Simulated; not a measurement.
**Geometry relaxation of SnH3Cl**

- system: SnH3Cl
- method: RKS PBE0-D4/def2-SVP

It belongs to a series of runs on one base structure; here: start relaxed. Figures and captions count atoms from 1; the log counts them from 0 in places.

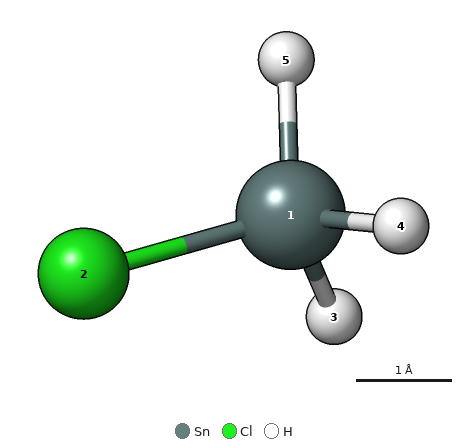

*The starting structure (ball-and-stick view, seen at a tilt; atoms are numbered from 1 in the order of the input). Sticks mark near contacts.*

Bond lengths as drawn: Cl–Sn 2.41 Å and H–Sn 1.74 Å.

The input
```yaml
crystal:
  periodic: [false, false, false]
  atoms:
    - { symbol: Sn, position_ang: [0.0, 0.0, 0.0] }
    - { symbol: Cl, position_ang: [0.0, 0.0, 2.41] }
    - { symbol: H, position_ang: [1.6408, 0.0, -0.5794] }
    - { symbol: H, position_ang: [-0.8195, 1.4198, -0.5794] }
    - { symbol: H, position_ang: [-0.8195, -1.4198, -0.5794] }
basis:
  gaussian: { orbitals: def2-SVP }
hamiltonian:
  xc: pbe0
  dispersion: d4
relax:
  f_tol: 0.02
  max_steps: 40
```

Run as:
```bash
dft run input.yaml --threads 1 --pin off --max-ram 2048MiB --backend cpu --events-out ev --progress --plain --runs-dir out
```

The program's output
```
The last accepted step is kept in [file] (removed where the run ends without a failure and the disk answers)
Engine: dft, aarch64-unknown-linux-gnu
Functional definition: PBE0
  parameter a = 0.25
  parameter kappa = 0.804
  parameter beta = 0.06672455060314922
  exchange = (1 - a)*pbe_x(kappa = kappa, mu = beta*pi^2/3) + a*exact_x
  correlation = pbe_c(beta = beta)
705 factors; integrals over basis functions are off by at most 3.2e-4 eV
mean field evaluation 1: about -18394.7776 eV, gradient 1.3e1 eV
mean field evaluation 2: about -18394.7226 eV, gradient 1.4e1 eV
mean field evaluation 4: about -18395.2638 eV, gradient 2.9e-1 eV
mean field evaluation 8: about -18395.2619 eV, gradient 2.0e-3 eV
mean field -18395.26188598 eV, -676.0134055534 hartree, gradient 6.7e-6 eV, S^2 0.000000; 0 other end points of the search recorded, 0 dependent functions left out
the calculation of the forces begins
reference -18395.26191233 eV, -676.0134065217 hartree; 21, 21 occupied and 38, 38 virtual orbitals, 705 factors
relax step   1: F+E_penalty+E_count = -18395.33190332 eV  Δ(F+E_penalty+E_count) = +0.000e0 eV  max|allowed force component| = 7.918e-1 eV/Å  Δτ_max = 0.0000 Å  (23 SCF iters, accepted)
these checks for a lower state are left out or cut short: starts, cluster_reference, orbital_swaps, neighbouring_geometries, increment
705 factors; integrals over basis functions are off by at most 2.9e-4 eV
mean field evaluation 16: about -18395.2772 eV, gradient 5.6e-2 eV
mean field -18395.27742019 eV, -676.0139764249 hartree, gradient 6.2e-6 eV, S^2 0.000000; 0 other end points of the search recorded, 0 dependent functions left out
the calculation of the forces begins
reference -18395.27744657 eV, -676.0139773947 hartree; 21, 21 occupied and 38, 38 virtual orbitals, 705 factors
relax step   2: F+E_penalty+E_count = -18395.34939352 eV  Δ(F+E_penalty+E_count) = -1.749e-2 eV  max|allowed force component| = 6.464e-1 eV/Å  Δτ_max = 0.1945 Å  (26 SCF iters, accepted)
these checks for a lower state are left out or cut short: starts, cluster_reference, orbital_swaps, neighbouring_geometries, increment
705 factors; integrals over basis functions are off by at most 2.9e-4 eV
mean field -18395.30332304 eV, -676.0149283373 hartree, gradient 7.7e-6 eV, S^2 0.000000; 0 other end points of the search recorded, 0 dependent functions left out
the calculation of the forces begins
reference -18395.30334934 eV, -676.0149293038 hartree; 21, 21 occupied and 38, 38 virtual orbitals, 705 factors
relax step   3: F+E_penalty+E_count = -18395.37491020 eV  Δ(F+E_penalty+E_count) = -2.552e-2 eV  max|allowed force component| = 7.904e-1 eV/Å  Δτ_max = 0.0907 Å  (25 SCF iters, accepted)
these checks for a lower state are left out or cut short: starts, cluster_reference, orbital_swaps, neighbouring_geometries, increment
705 factors; integrals over basis functions are off by at most 3.0e-4 eV
mean field evaluation 32: about -18395.3279 eV, gradient 8.8e-3 eV
mean field -18395.32793952 eV, -676.0158329763 hartree, gradient 7.8e-6 eV, S^2 0.000000; 0 other end points of the search recorded, 0 dependent functions left out
the calculation of the forces begins
reference -18395.32796596 eV, -676.0158339478 hartree; 21, 21 occupied and 38, 38 virtual orbitals, 705 factors
relax step   4: F+E_penalty+E_count = -18395.39916343 eV  Δ(F+E_penalty+E_count) = -2.425e-2 eV  max|allowed force component| = 1.005e-1 eV/Å  Δτ_max = 0.0276 Å  (26 SCF iters, accepted)
these checks for a lower state are left out or cut short: starts, cluster_reference, orbital_swaps, neighbouring_geometries, increment
705 factors; integrals over basis functions are off by at most 3.0e-4 eV
mean field -18395.32835696 eV, -676.0158483170 hartree, gradient 7.8e-6 eV, S^2 0.000000; 0 other end points of the search recorded, 0 dependent functions left out
the calculation of the forces begins
reference -18395.32838341 eV, -676.0158492890 hartree; 21, 21 occupied and 38, 38 virtual orbitals, 705 factors
relax step   5: F+E_penalty+E_count = -18395.39952015 eV  Δ(F+E_penalty+E_count) = -3.567e-4 eV  max|allowed force component| = 2.631e-2 eV/Å  Δτ_max = 0.0064 Å  (26 SCF iters, accepted)
these checks for a lower state are left out or cut short: starts, cluster_reference, orbital_swaps, neighbouring_geometries, increment
705 factors; integrals over basis functions are off by at most 3.0e-4 eV
mean field -18395.32836960 eV, -676.0158487816 hartree, gradient 2.7e-5 eV, S^2 0.000000; 0 other end points of the search recorded, 0 dependent functions left out
the calculation of the forces begins
reference -18395.32839605 eV, -676.0158497534 hartree; 21, 21 occupied and 38, 38 virtual orbitals, 705 factors
relax step   6: F+E_penalty+E_count = -18395.39953951 eV  Δ(F+E_penalty+E_count) = -1.936e-5 eV  max|allowed force component| = 1.980e-4 eV/Å  Δτ_max = 0.0008 Å  (17 SCF iters, accepted)
705 factors; integrals over basis functions are off by at most 3.0e-4 eV
mean field evaluation 64: about -18395.3284 eV, gradient 2.2e-5 eV
```

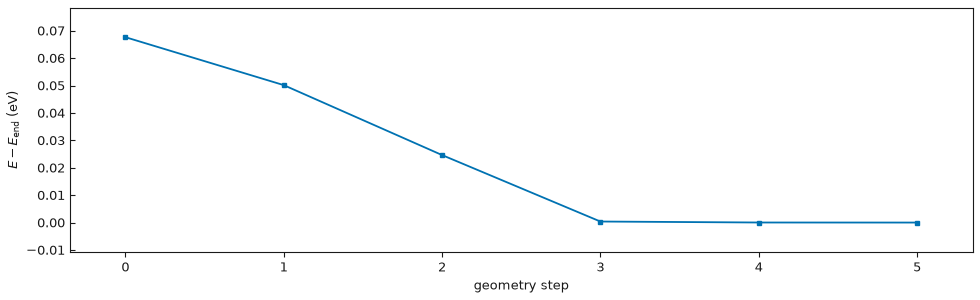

*Progress of the relaxation, step by step (the first geometry is step 0 here and step 1 in the log).*

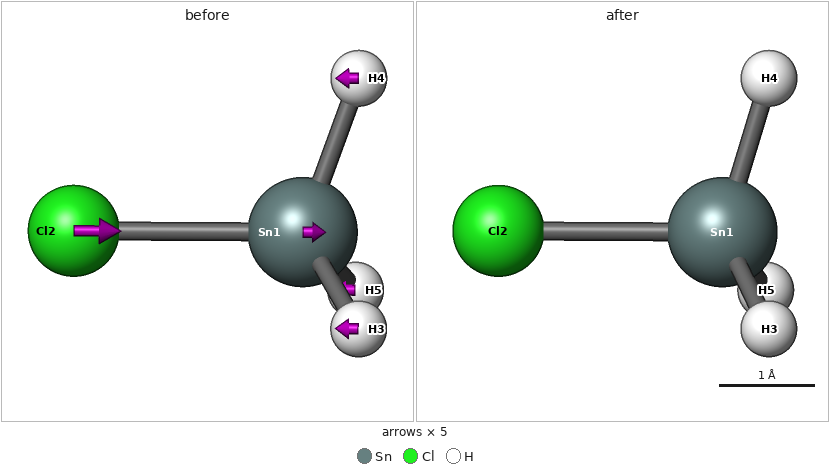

*Before (left) and after (right) the relaxation, at one scale (ball-and-stick view, seen at a tilt). The pink arrows give the displacements, magnified 5 times.*

Over 5 geometry steps the energy falls by 0.068 eV. The largest force component goes from 0.79 to 0.0002 eV/Å. The largest move after the best rigid fit is that of Cl2, 0.10 Å. Largest moves by element: Cl 0.10 Å, H 0.05 Å, Sn 0.05 Å. Distances before and after: Sn1–Cl2 2.410 → 2.359 Å, Sn1–H3 1.740 → 1.707 Å. Among the angles that change: Cl2–Sn1–H3 109.4° → 106.3°, H3–Sn1–H4 109.5° → 112.5°. (Atoms are counted from 1 in the order of the input.)

```
mean field -18395.32836960 eV, -676.0158487816 hartree, gradient 2.7e-5 eV, S^2 0.000000; 1 other end points of the search recorded, 0 dependent functions left out
the calculation of the forces begins
reference -18395.32839605 eV, -676.0158497534 hartree; 21, 21 occupied and 38, 38 virtual orbitals, 705 factors
Total energy: -18395.39956595 eV, -676.0184651990 hartree
Atom 0 at     0.000384     0.000000    -0.050528 Å, force     0.000015    -0.000000    -0.000198 eV/Å
Atom 1 at     0.000127     0.000000     2.308063 Å, force    -0.000002    -0.000000     0.000015 eV/Å
Atom 2 at     1.639587    -0.000000    -0.528371 Å, force    -0.000020    -0.000000     0.000062 eV/Å
Atom 3 at    -0.819149     1.419533    -0.528682 Å, force     0.000003    -0.000014     0.000060 eV/Å
Atom 4 at    -0.819149    -1.419533    -0.528682 Å, force     0.000003     0.000014     0.000060 eV/Å
Dipole moment:     0.000064    -0.000000    -0.534717 e Å
```

Trajectory as extended XYZ (Å, eV, eV/Å), 6 frames, from step=1 to step=6
```
5
Properties=species:S:1:pos:R:3:forces:R:3 step=1 energy=-18395.33190
Sn    0.0000    0.0000    0.0000    0.0166   0.0000  -0.1275
Cl    0.0000    0.0000    2.4100   -0.0003   0.0000  -0.7918
H     1.6408    0.0000   -0.5794   -0.3211   0.0000   0.3098
H    -0.8195    1.4198   -0.5794    0.1524  -0.2639   0.3048
H    -0.8195   -1.4198   -0.5794    0.1524   0.2639   0.3048
5
Properties=species:S:1:pos:R:3:forces:R:3 step=2 energy=-18395.34939
Sn    0.0006    0.0000   -0.1125   -0.0149   0.0000   0.0678
Cl    0.0003    0.0000    2.2155   -0.0004   0.0000   0.6464
H     1.6619    0.0000   -0.4766    0.0165   0.0000  -0.2407
H    -0.8305    1.4396   -0.4773   -0.0006   0.0006  -0.2368
H    -0.8305   -1.4396   -0.4773   -0.0006  -0.0006  -0.2368
5
Properties=species:S:1:pos:R:3:forces:R:3 step=3 energy=-18395.37491
Sn    0.0000    0.0000   -0.0218    0.0119   0.0000  -0.7790
Cl    0.0007    0.0000    2.2850   -0.0012   0.0000   0.7904
H     1.6203    0.0000   -0.5298    0.1634   0.0000  -0.0028
H    -0.8096    1.4023   -0.5308   -0.0871   0.1511  -0.0043
H    -0.8096   -1.4023   -0.5308   -0.0871  -0.1511  -0.0043
5
Properties=species:S:1:pos:R:3:forces:R:3 step=4 energy=-18395.39916
Sn    0.0004    0.0000   -0.0494   -0.0009   0.0000  -0.1005
Cl    0.0002    0.0000    2.3024   -0.0001   0.0000   0.0997
H     1.6410    0.0000   -0.5268   -0.0175   0.0000   0.0001
H    -0.8199    1.4209   -0.5272    0.0092  -0.0162   0.0004
H    -0.8199   -1.4209   -0.5272    0.0092   0.0162   0.0004
5
Properties=species:S:1:pos:R:3:forces:R:3 step=5 energy=-18395.39952
Sn    0.0004    0.0000   -0.0513    0.0002   0.0000   0.0263
Cl    0.0001    0.0000    2.3088    0.0000   0.0000  -0.0201
H     1.6393    0.0000   -0.5284    0.0056   0.0000  -0.0020
H    -0.8190    1.4193   -0.5287   -0.0029   0.0051  -0.0021
H    -0.8190   -1.4193   -0.5287   -0.0029  -0.0051  -0.0021
5
Properties=species:S:1:pos:R:3:forces:R:3 step=6 energy=-18395.39954
Sn    0.0004    0.0000   -0.0505    0.0000   0.0000  -0.0002
Cl    0.0001    0.0000    2.3081    0.0000   0.0000   0.0000
H     1.6396    0.0000   -0.5284    0.0000   0.0000   0.0001
H    -0.8191    1.4195   -0.5287    0.0000   0.0000   0.0001
H    -0.8191   -1.4195   -0.5287    0.0000   0.0000   0.0001
```

Summary

```csv
quantity,value
outcome,converged
total energy,−18395.3996 eV
mean-field energy,−18395.3284 eV
largest force (length of the vector) at the end,under 0.001 eV/Å
hardware,"1 thread of Arm Neoverse V2, 24 GiB of memory available, shared host"
wall time,11 s
peak memory,0.12 GiB
```
